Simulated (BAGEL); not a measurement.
**A workflow on singlet CH4F2NSi+**

We compute a single-point energy (singlet CH4F2NSi+, HF/def2-SVP), then a single-point energy (doublet CH4F2NSi, NEVPT2(3,3)/def2-SVP), then the energy (doublet CH4F2NSi, CASPT2(3,3)/def2-SVP) of CH4F2NSi. 

Program for the calculation: BAGEL 1.2.2.

**1. The system as given**

CH4F2NSi+: 9 atoms, total charge +1, spin state singlet. SMILES of the parent species: `[CH2][Si](N)(F)F`. The N3–H8 distance was set to 1.911 Å, away from the relaxed value. That shape belongs to the parent species and isn't relaxed for this state. At this shape a bond of the SMILES string is far longer than usual.

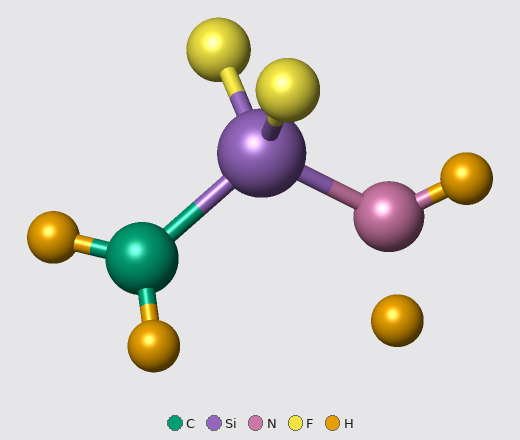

Viewed from a chosen angle; carbon teal, silicon purple, nitrogen pink, fluorine yellow, hydrogen amber.

**2. A single-point energy at HF/def2-SVP (density fitting with svp-jkfit) (run 1)**

calc.json

```json
{ "bagel": [

{
  "title": "molecule",
  "basis": "svp",
  "df_basis": "svp-jkfit",
  "geometry": [
    { "atom": "C", "xyz": [     0.09631367,     2.93974867,    -1.31748115 ] },
    { "atom": "Si", "xyz": [     2.50798215,     0.62766875,    -0.47655302 ] },
    { "atom": "N", "xyz": [     1.61565348,    -1.19497209,     1.98387039 ] },
    { "atom": "F", "xyz": [     3.17770109,    -0.88940338,    -2.99045569 ] },
    { "atom": "F", "xyz": [     5.11202475,     1.88924991,     0.33848585 ] },
    { "atom": "H", "xyz": [    -0.99575906,     3.94753961,     0.09414427 ] },
    { "atom": "H", "xyz": [    -0.30525313,     3.44846294,    -3.26219830 ] },
    { "atom": "H", "xyz": [    -1.63196748,    -2.76977158,     2.10307620 ] },
    { "atom": "H", "xyz": [     2.89802162,    -2.11829228,     3.04306188 ] }
  ]
},

{
  "title": "hf",
  "charge": 1
},

{
  "title": "print",
  "file": "orbitals.molden",
  "orbitals": true
}

]}
```

Started as:

```console
$ BAGEL_NUM_THREADS=1 BAGEL calc.json > calc.out
```

Standard output:

```text
* using 1 threads per process

  ===============================================================
  ===============================================================

  *** Geometry ***

  { "atom" : "C", "xyz" : [      0.096314,      2.939749,     -1.317481 ] },
  { "atom" : "Si", "xyz" : [      2.507982,      0.627669,     -0.476553 ] },
  { "atom" : "N", "xyz" : [      1.615653,     -1.194972,      1.983870 ] },
  { "atom" : "F", "xyz" : [      3.177701,     -0.889403,     -2.990456 ] },
  { "atom" : "F", "xyz" : [      5.112025,      1.889250,      0.338486 ] },
  { "atom" : "H", "xyz" : [     -0.995759,      3.947540,      0.094144 ] },
  { "atom" : "H", "xyz" : [     -0.305253,      3.448463,     -3.262198 ] },
  { "atom" : "H", "xyz" : [     -1.631967,     -2.769772,      2.103076 ] },
  { "atom" : "H", "xyz" : [      2.898022,     -2.118292,      3.043062 ] },

  Number of auxiliary basis functions:      506

  Since a DF basis is specified, we compute 2- and 3-index integrals:
    o Being stored without compression. Storage requirement is 0.036 GB

  Number of basis functions:       94
  Number of electrons      :       49

    * METHOD: MOLECULE                             0.24

  *** RHF ***

  === Nuclear Repulsion ===
   247.4106014041

      * DIIS with orbital gradients will be used.

  === RHF iteration (svp) ===
      0       -581.34779697          0.02269985           0.09
      1       -581.55378191          0.01679092           0.09
      2       -581.72305464          0.00178686           0.09
      3       -581.72621158          0.00108563           0.09
      4       -581.72712493          0.00021801           0.09
      5       -581.72723877          0.00008673           0.09
      6       -581.72726189          0.00003479           0.09
      7       -581.72726533          0.00001470           0.09
      8       -581.72726588          0.00000655           0.09
      9       -581.72726597          0.00000288           0.09
     10       -581.72726598          0.00000160           0.09
     11       -581.72726599          0.00000082           0.09
     12       -581.72726599          0.00000043           0.09
     13       -581.72726599          0.00000026           0.09
     14       -581.72726599          0.00000014           0.09
     15       -581.72726599          0.00000009           0.09
     16       -581.72726599          0.00000005           0.09
     17       -581.72726599          0.00000003           0.09
     18       -581.72726599          0.00000002           0.09
     19       -581.72726599          0.00000001           0.09
    * SCF iteration converged.

    * Permanent dipole moment:
           (    3.303454,    -1.357072,    -0.002025) a.u.

    * METHOD: HF                                   1.99

    * METHOD: PRINT                                0.01

  ===============================================================
```

It took 2.4 s on 1 thread of Arm Neoverse V2, shared host; peak memory 0.15 GiB.

**3. Doublet neutral CH4F2NSi: a single-point energy at NEVPT2(3,3)/def2-SVP (density fitting with svp-jkfit) (run 2)**

input.json

```json
{ "bagel": [

{
  "title": "molecule",
  "basis": "svp",
  "df_basis": "svp-jkfit",
  "angstrom": false,
  "geometry": [
    { "atom": "C", "xyz": [  0.09631367,  2.93974867, -1.31748115 ] },
    { "atom": "Si", "xyz": [  2.50798215,  0.62766875, -0.47655302 ] },
    { "atom": "N", "xyz": [  1.61565348, -1.19497209,  1.98387039 ] },
    { "atom": "F", "xyz": [  3.17770109, -0.88940338, -2.99045569 ] },
    { "atom": "F", "xyz": [  5.11202475,  1.88924991,  0.33848585 ] },
    { "atom": "H", "xyz": [ -0.99575906,  3.94753961,  0.09414427 ] },
    { "atom": "H", "xyz": [ -0.30525313,  3.44846294, -3.26219830 ] },
    { "atom": "H", "xyz": [ -1.63196748, -2.76977158,  2.10307620 ] },
    { "atom": "H", "xyz": [  2.89802162, -2.11829228,  3.04306188 ] }
  ]
},
{ "title": "hf", "charge": 1 },
{ "title": "casscf", "nstate": 1, "nact": 3, "nclosed": 23, "nspin": 1, "active": [23, 25, 26], "maxiter": 200, "natocc": true },
{
  "title": "nevpt2",
  "nstate": 1,
  "nact": 3,
  "nclosed": 23,
  "nspin": 1,
  "active": [23, 25, 26],
  "maxiter": 200,
  "natocc": true,
  "ncore": 9
},
{ "title": "print", "file": "orbitals.molden", "orbitals": true }

]}
```

Started as:

```console
$ BAGEL_NUM_THREADS=1 BAGEL input.json > input.out
```

Standard output:

```text
* using 1 threads per process

  ===============================================================
  ===============================================================

  *** Geometry ***

  { "atom" : "C", "xyz" : [      0.096314,      2.939749,     -1.317481 ] },
  { "atom" : "Si", "xyz" : [      2.507982,      0.627669,     -0.476553 ] },
  { "atom" : "N", "xyz" : [      1.615653,     -1.194972,      1.983870 ] },
[... 5 lines of this table left out ...]
  { "atom" : "H", "xyz" : [      2.898022,     -2.118292,      3.043062 ] },

  Number of auxiliary basis functions:      506

  Since a DF basis is specified, we compute 2- and 3-index integrals:
    o Being stored without compression. Storage requirement is 0.036 GB

[... 18 lines left out ...]
    * SCF iteration converged.
[... 1 line left out ...]
    * Permanent dipole moment:
[... 28 lines left out ...]
    * Second-order optimization converged. *
[... 5 lines left out ...]
      0  0      -582.06680671     6.35e-02      0.00
      1  0      -582.13469849     1.55e-02      0.00
      2  0      -582.13965299     1.11e-03      0.00
[... 4 lines of this table left out ...]
      7  0 *    -582.13967356     1.14e-15      0.00

     * ci vector, state   0, <S^2> = 0.7500
       2a.    -0.9333617463
       .a2    -0.3581467297

    * METHOD: CASSCF                               6.82

    * freezing 9 orbitals

  === DF-NEVPT2 calculation ===

    * 3-index integral transformation done
    * assembly done

      NEVPT2 correlation energy:   -0.7126346989      0.27

          (+0)     -0.6075276971
          (+0)'    -0.0230007850
          (+1)     -0.0158009097
          (+1)'    -0.0000408709
          (+2)     -0.0003703806
          (-1)     -0.0636201021
          (-1)'    -0.0000732847
          (-2)     -0.0022006687

      NEVPT2 total energy:       -582.8523082618

    * METHOD: NEVPT2                               0.45

    * METHOD: PRINT                                0.01

  ===============================================================
```

Wall time 9.9 s (1 thread of Arm Neoverse V2, shared host); peak memory 0.15 GiB.

**4. Doublet neutral CH4F2NSi: the energy at CASPT2(3,3)/def2-SVP (density fitting with svp-jkfit) (run 3)**

Changes to input.json since step 3:

```diff
@@ -6,3 +6,2 @@
   "df_basis": "svp-jkfit",
-  "angstrom": false,
   "geometry": [
@@ -21,14 +20,4 @@
 { "title": "casscf", "nstate": 1, "nact": 3, "nclosed": 23, "nspin": 1, "active": [23, 25, 26], "maxiter": 200, "natocc": true },
-{
-  "title": "nevpt2",
-  "nstate": 1,
-  "nact": 3,
-  "nclosed": 23,
-  "nspin": 1,
-  "active": [23, 25, 26],
-  "maxiter": 200,
-  "natocc": true,
-  "ncore": 9
-},
-{ "title": "print", "file": "orbitals.molden", "orbitals": true }
+{ "title": "print", "file": "orbitals.molden", "orbitals": true },
+{ "title": "smith", "method": "caspt2", "ms": true, "xms": true, "sssr": true, "shift": 0.2, "shift_imag": true, "ncore": 9 }
```

Started as:

```console
$ BAGEL_NUM_THREADS=1 BAGEL input.json > input.out
```

Standard output:

```text
* using 1 threads per process

  ===============================================================
  ===============================================================

  *** Geometry ***

  { "atom" : "C", "xyz" : [      0.096314,      2.939749,     -1.317481 ] },
  { "atom" : "Si", "xyz" : [      2.507982,      0.627669,     -0.476553 ] },
  { "atom" : "N", "xyz" : [      1.615653,     -1.194972,      1.983870 ] },
[... 5 lines of this table left out ...]
  { "atom" : "H", "xyz" : [      2.898022,     -2.118292,      3.043062 ] },

  Number of auxiliary basis functions:      506

  Since a DF basis is specified, we compute 2- and 3-index integrals:
    o Being stored without compression. Storage requirement is 0.036 GB

[... 18 lines left out ...]
    * SCF iteration converged.
[... 1 line left out ...]
    * Permanent dipole moment:
[... 28 lines left out ...]
    * Second-order optimization converged. *
[... 11 lines left out ...]
     * ci vector, state   0, <S^2> = 0.7500
[... 16 lines left out ...]
    * Zeroth order energy : state  0       -0.8665046715
[... 4 lines left out ...]
       #      aibj      arbs      arbi      airj      risj      airs      arst      rist         Etot      error   time
[... 2 lines left out ...]
       0  -0.60618  -0.00274  -0.06811  -0.01714  -0.00054  -0.02276  -0.00010  -0.00005   -0.7176311  0.0007378   0.15
       1  -0.60622  -0.00275  -0.06821  -0.01718  -0.00056  -0.02291  -0.00010  -0.00006   -0.7179874  0.0000839   0.13
       2  -0.60622  -0.00275  -0.06821  -0.01718  -0.00056  -0.02291  -0.00010  -0.00006   -0.7179927  0.0000134   0.14
       3  -0.60622  -0.00275  -0.06821  -0.01718  -0.00056  -0.02292  -0.00010  -0.00005   -0.7179929  0.0000023   0.14
       4  -0.60622  -0.00275  -0.06821  -0.01718  -0.00056  -0.02292  -0.00010  -0.00005   -0.7179929  0.0000004   0.14

      ------------------------------------------------------------------------------------------------------------------

    * CASPT2 energy : state  0     -582.8602718133
        w/o shift correction       -582.8576664204
        reference weight              0.8379876905

    * METHOD: SMITH                                1.05

  ===============================================================
```

It took 10 s on 1 thread of Arm Neoverse V2, shared host; peak memory 0.29 GiB.

**5. Summary of results**

```
                                     quantity          value
             run 1, HF/def2-SVP: total energy  -581.72727 Eh
              run 1, HF/def2-SVP: HOMO energy      -16.34 eV
              run 1, HF/def2-SVP: LUMO energy       -7.97 eV
            run 1, HF/def2-SVP: HOMO–LUMO gap        8.37 eV
doublet neutral CH4F2NSi, run 2: total energy  -582.85231 Eh
doublet neutral CH4F2NSi, run 3: total energy  -582.86027 Eh
```
